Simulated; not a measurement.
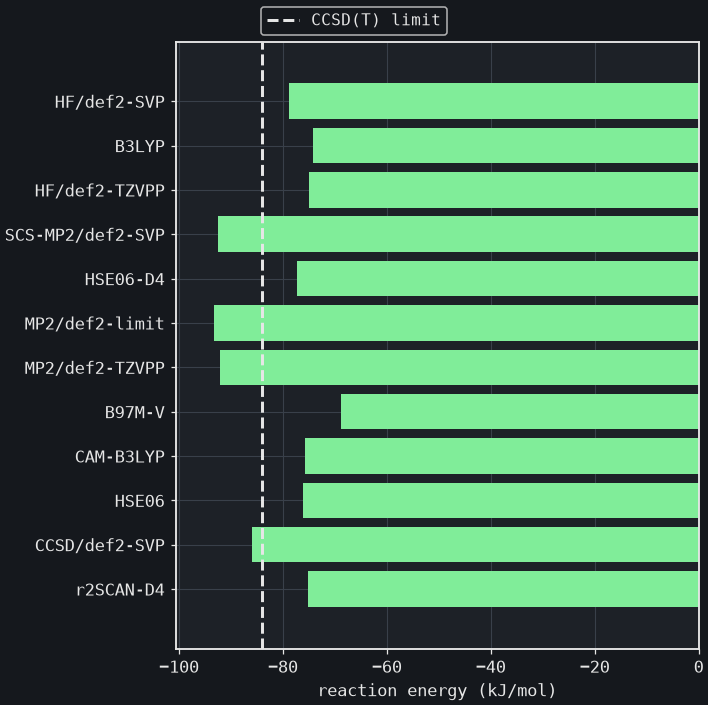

Electronic reaction energy of CH₃B₂FO (BB1OC1F) + AlH₃S ([AlH2][SH]) → CH₂BFO (FC1BO1) + AlBH₄S (B[S][AlH2]) (SMILES in brackets) at several levels (functionals in def2-TZVPP unless a basis is named), isolated molecules at PBE0-D4 triple-zeta geometries, minima by their frequencies, no zero-point or thermal terms. The line is frozen-core CCSD(T) at the basis limit (MP2 extrapolated from triple and quadruple zeta, plus CCSD(T) less MP2 in a smaller set). No dispersion term is added to B3LYP, CAM-B3LYP and HSE06. The distance of HF/def2-SVP, SCS-MP2/def2-SVP, MP2/def2-TZVPP and CCSD/def2-SVP to the limit includes basis error.

### Which level comes closest to the line (CCSD(T) limit), and which misses most?

Closest CCSD/def2-SVP (−85.9 kJ/mol), against −84.1 kJ/mol; farthest B97M-V (−68.9 kJ/mol).

### Give the values.

```csv
level,kJ/mol,less CCSD(T) limit
HF/def2-SVP,−78.9,5.1
B3LYP,−74.1,9.9
HF/def2-TZVPP,−75.0,9.0
SCS-MP2/def2-SVP,−92.5,−8.5
HSE06-D4,−77.4,6.7
MP2/def2-limit,−93.2,−9.1
MP2/def2-TZVPP,−92.2,−8.1
B97M-V,−68.9,15.2
CAM-B3LYP,−75.7,8.4
HSE06,−76.2,7.8
CCSD/def2-SVP,−85.9,−1.8
r2SCAN-D4,−75.2,8.9
CCSD(T) limit,−84.1,0.0
```
